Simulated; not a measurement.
Run report: GaPN2, single-point calculation

System: GaPN2 (slab, 4 atoms in the cell).
Method: DFT, PBE, dispersion d3bj, plane waves, PAW, PAW set soft_1, no spin polarisation.

Figures and captions count atoms from 1; the log counts them from 0 in places.

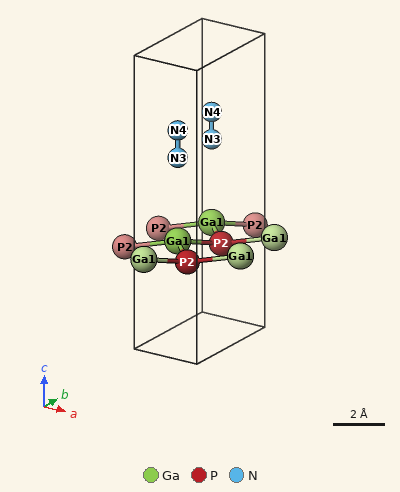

Fig. 1: The input geometry (ball-and-stick view of the 1 × 2 repeat of the cell, with the vacuum cut short, seen slightly off an axis; neighbours outside the cell are drawn fainter; atoms are numbered from 1 in the order of the input).

Input
```yaml
crystal:
  lattice:
    - [3.8812079347, 0.0, 0.0]
    - [-1.9406039674, 3.3612246688, 0.0]
    - [0.0, 0.0, 16.9968054313]
  atoms:
    - { symbol: Ga, position: [0.3333333333, 0.6666666667, 0.2586842245] }
    - { symbol: P, position: [0.6666666667, 0.3333333333, 0.2353383414] }
    - { symbol: "N", position: [0.3333333333, 0.6666666667, 0.4563170181] }
    - { symbol: "N", position: [0.3333333333, 0.6666666667, 0.5211744894] }
kpoints:
  mp_grid: { grid: [11, 11, 1] }
hamiltonian:
  xc: pbe
  pseudopotentials: { kind: paw, paw: { folder: soft_1 } }
  dispersion: d3bj
scf:
  occupations: { method: gaussian, width: 0.05 }
output:
  forces: true
  eigenvalues: true
efield:
  axis: 3
  dipole_correction: true
  ramp_width: 0.04
```

Machine: 1 thread of Arm Neoverse V2, 24 GiB of memory available, shared host.

Launch command:
```bash
dft run input.yaml --threads 1 --pin off --max-ram 3072MiB --backend cpu --events-out ev --progress --plain --runs-dir out
```

Output
```
Engine: dft, aarch64-unknown-linux-gnu
Pseudopotentials: kind: paw
Pseudopotential: Ga, paw, valence charge 13, recommended cutoff 420 eV (normal), [file]
Pseudopotential: P, paw, valence charge 5, recommended cutoff 420 eV (normal), [file]
Pseudopotential: N, paw, valence charge 5, recommended cutoff 420 eV (normal), [file]
Functional definition: PBE
  parameter kappa = 0.804
  parameter beta = 0.06672455060314922
  exchange = pbe_x(kappa = kappa, mu = beta*pi^2/3)
  correlation = pbe_c(beta = beta)
Crystal: 4 atoms, lattice volume = 221.734 Å³
Basis set: ecut = 420 eV, 4365 PW (Γ), exchange–correlation on 54×54×240 points (8 copies of the dense FFT grid, shifted against one another)
Bands: 18, of which v1, the nominal top of the filled ones, is band 14 counted from 1 (13 counted from 0)
Symmetry: 6 space group operations
Space group: P3m1 (ITA 156), of the structure as read, at distance tolerance 6.1e-5 Å
k-points: 16 of 121 (time reversal used)
Non-local potential: Ga, projectors of the file, l = 0: 2, l = 1: 2, l = 2: 3, l = 3: 1
Non-local potential: P, projectors of the file, l = 0: 2, l = 1: 2, l = 2: 1
Non-local potential: N, projectors of the file, l = 0: 2, l = 1: 2, l = 2: 1
PAW form: soft (Blöchl's): semilocal exchange-correlation on the pseudo side does not see the compensation charge
PAW one-centre angular grid: Ga, 590 points (default); XC on 64 Gauss nodes
PAW one-centre angular grid: P, 110 points (default); XC on 64 Gauss nodes
PAW one-centre angular grid: N, 110 points (default); XC on 64 Gauss nodes
Initial wavefunctions: pseudopotential atomic-orbital guess
Functional: x = pbe(κ = 0.804, μ = 0.2195149727645171), c = pbe(β = 0.06672455060314922)
SCF iter   1: F=—  HF=-5308.348043 eV  |F-HF|=—  |Δ(HF+E_count)|=         —  Δρ=4.69e-2  dr2=3.74e0  ethr=3.10e-3  p=0.000 e·Å  D=6.44e-6 V/Å  ΔV_dip=-0.00 eV  dr2_dipole=4.99e-2  V_vac-E_F(+/−)=6.05/6.05 eV  ⟨swp⟩=7.5  Hψ=1885  notcnv=0
efield: sawtooth ramp at fractional position 0.8583 (placed from the atoms, in the widest stretch of the axis that holds none; the zero of the levels goes with the place), width 0.0400; the density the first Hamiltonian is built on has a dipole p = 0.000 e·Å; the dipole correction subtracts the counter field D = 6.44e-6 V/Å, which shifts the + side's vacuum level by -0.00 eV against the − side's; the planar-averaged density in the ramp window peaks in size at 5.6e-6 e/Å³
preconditioner: auto → Resta (q_TF=auto, 1.932 Å⁻¹)  ε∞=2.1  [insulator: Δε(μ)=2.062 eV  Ē_g=11.944 eV  σ=0.050 eV  W_gap=1.00  n_scr=28 (ndim 8)  ℏωp=12.7 eV  f_vac=0.525  D(μ)=0.00/eV (n_scr^D=0)  ε∞_Penn≈2.1  vacuum switching on, ρ_ref=1.0e-2 e/Å³]
SCF iter   2: F=—  HF=-5307.230827 eV  |F-HF|=—  |Δ(HF+E_count)|=    1.12e0  Δρ=2.02e-2  dr2=4.71e-1  ethr=3.10e-3  p=0.090 e·Å  D=7.36e-2 V/Å  ΔV_dip=-1.25 eV  dr2_dipole=7.21e-3  V_vac-E_F(+/−)=4.41/5.66 eV  ⟨swp⟩=3.0  Hψ=760  notcnv=0
SCF iter   3: F=—  HF=-5307.132446 eV  |F-HF|=—  |Δ(HF+E_count)|=   9.84e-2  Δρ=6.41e-3  dr2=9.07e-2  ethr=1.68e-3  p=0.038 e·Å  D=3.07e-2 V/Å  ΔV_dip=-0.52 eV  dr2_dipole=1.10e-2  V_vac-E_F(+/−)=4.42/4.94 eV  ⟨swp⟩=3.0  Hψ=606  notcnv=0
SCF iter   4: F=—  HF=-5307.108555 eV  |F-HF|=—  |Δ(HF+E_count)|=   2.39e-2  Δρ=2.18e-3  dr2=7.03e-3  ethr=3.24e-4  p=0.075 e·Å  D=6.12e-2 V/Å  ΔV_dip=-1.04 eV  dr2_dipole=2.26e-4  V_vac-E_F(+/−)=3.96/5.00 eV  ⟨swp⟩=3.0  Hψ=720  notcnv=0
SCF iter   5: F=—  HF=-5307.108898 eV  |F-HF|=—  |Δ(HF+E_count)|=   3.43e-4  Δρ=1.14e-3  dr2=3.43e-3  ethr=2.51e-5  p=0.069 e·Å  D=5.67e-2 V/Å  ΔV_dip=-0.96 eV  dr2_dipole=8.50e-5  V_vac-E_F(+/−)=3.96/4.92 eV  ⟨swp⟩=2.0  Hψ=561  notcnv=0
SCF iter   6: F=—  HF=-5307.108380 eV  |F-HF|=—  |Δ(HF+E_count)|=   5.18e-4  Δρ=3.00e-4  dr2=1.78e-4  ethr=1.22e-5  p=0.072 e·Å  D=5.87e-2 V/Å  ΔV_dip=-1.00 eV  dr2_dipole=4.13e-6  V_vac-E_F(+/−)=3.92/4.91 eV  ⟨swp⟩=2.0  Hψ=469  notcnv=0
SCF iter   7: F=—  HF=-5307.108484 eV  |F-HF|=—  |Δ(HF+E_count)|=   1.04e-4  Δρ=9.48e-5  dr2=1.82e-5  ethr=6.34e-7  p=0.071 e·Å  D=5.80e-2 V/Å  ΔV_dip=-0.99 eV  dr2_dipole=6.94e-7  V_vac-E_F(+/−)=3.92/4.90 eV  ⟨swp⟩=3.0  Hψ=514  notcnv=0
SCF iter   8: F=—  HF=-5307.108506 eV  |F-HF|=—  |Δ(HF+E_count)|=   2.25e-5  Δρ=2.91e-5  dr2=1.35e-6  ethr=6.52e-8  p=0.071 e·Å  D=5.82e-2 V/Å  ΔV_dip=-0.99 eV  dr2_dipole=4.18e-8  V_vac-E_F(+/−)=3.91/4.90 eV  ⟨swp⟩=2.0  Hψ=496  notcnv=0
SCF iter   9: F=-5307.108508 eV  HF=-5307.108508 eV  |F-HF|=1.40e-7  |Δ(HF+E_count)|=   1.74e-6  Δρ=8.45e-6  dr2=9.56e-8  ethr=3.57e-10  p=0.071 e·Å  D=5.82e-2 V/Å  ΔV_dip=-0.99 eV  dr2_dipole=7.64e-10  V_vac-E_F(+/−)=3.91/4.90 eV  ⟨swp⟩=5.9  Hψ=1671  notcnv=0
SCF 1 converged in 9 iterations: F = -5307.108508 eV  dr2 = 9.56e-8
  greatest PAW one-centre occupation: 0.995 electrons in one spin orbital (limit 2), on the Ga atom at site 0 (counted from 0), in its partial waves of l = 2
SCF converged after 9 iterations
Free energy (F): -5307.108508 eV
Harris-Foulkes:  -5307.108508 eV  (|F-HF|=1.40e-7)
Internal energy: -5307.108508 eV  (E = F + TS)
E sigma→0 (E₀):  -5307.108508 eV
Fermi energy:    -1.108574 eV
Dipole field:    D = 0.058117 V/Å  (p = 0.071216 e·Å, saw-weighted, corrected)
Work function:   Φ+ = 3.9115 eV   Φ− = 4.8993 eV
Levels:          The Fermi level and band energies are counted from a zero that moves with the ramp; work functions are not
--- Per-component energies (eV) ---
  E_band       = -340.646690
  E_kinetic    = 424.420397
  E_local      = -8318.003023  (includes V_loc(G=0)·N_el)
  E_nonlocal   = 13.245482
  E_hartree    = 4125.121615
  E_xc         = -248.622944
  E_vxc        = -258.386920  (∫ρ·V_xc dr)
  E_paw        = -2804.629712  (= ΣΔE_a)
  E_vpaw       = -453.322334  (= ΣTr[D̂ρ^β])
  E_aug_tail   = 0.001406  (compensation charges beyond the density's cutoff)
  E_efield     = 0.002069  (sawtooth field / dipole correction)
  E_vefield    = 1.154085  (∫n·V_field dr)
  E_ewald      = 1501.740996
  E_disp       = -0.384794  (pairwise vdW)
  E_smearing   = -0.000000  (= −TS)
  E_closure    = -0.000000  (closes the sum)
  Σ components = -5307.108508   (vs F -5307.108508, Δ=0.00e0)
--- Forces (eV/Å), atoms counted from 1 ---
  atom   1  Ga     0.00000000     0.00000000    -0.01345223
  atom   2  P      0.00000000     0.00000000     0.01188995
  atom   3  N     -0.00000000    -0.00000000    -0.00272612
  atom   4  N     -0.00000000     0.00000000     0.00429948
  max |Σ_I F_I| component: 1.11e-5 eV/Å
--- Band table (eV; the first three rows and the last of 16) ---
  k-point 0: bands = ["-25.7720", "-16.4886", "-16.3576", "-16.3576", "-16.2960", "-16.2960", "-13.0006", "-11.2068", "-8.9771", "-8.9771", "-8.0689", "-4.1885", "-2.4003", "-2.4003", "-0.1896", "0.7914", "0.7914", "2.3208"]
  k-point 1: bands = ["-25.7695", "-16.4841", "-16.3599", "-16.3547", "-16.2974", "-16.2948", "-12.9154", "-11.1965", "-9.0229", "-8.9850", "-8.0399", "-4.1574", "-3.1733", "-2.5655", "0.4672", "0.7094", "0.7792", "2.3996"]
  k-point 2: bands = ["-25.7629", "-16.4734", "-16.3651", "-16.3478", "-16.3009", "-16.2905", "-12.6636", "-11.1685", "-9.1344", "-9.0063", "-7.9733", "-4.7918", "-3.6750", "-2.9459", "0.4930", "0.7462", "0.9851", "2.4406"]
  k-point 15: bands = ["-25.7372", "-16.4311", "-16.3809", "-16.3391", "-16.3072", "-16.2752", "-11.0715", "-10.9609", "-9.3378", "-9.2460", "-8.1865", "-7.7115", "-5.4732", "-2.0299", "0.1294", "0.3118", "0.3549", "3.7043"]
```

Summary

| quantity | value |
| --- | --- |
| outcome | converged |
| electrons treated | 28 |
| free energy | −5307.1085 eV |
| Fermi energy | −1.109 eV |
| gap on the k-point mesh | 1.84 eV |
| largest force (length of the vector) | 0.013 eV/Å |
| wall time | 6.7 s |
| peak memory | 0.38 GiB |

Remarks

Settings chosen away from the usual ones: kpoints.mp_grid.grid set to [11, 11, 1] (from [9, 9, 1]); basis.ecutwfc removed.
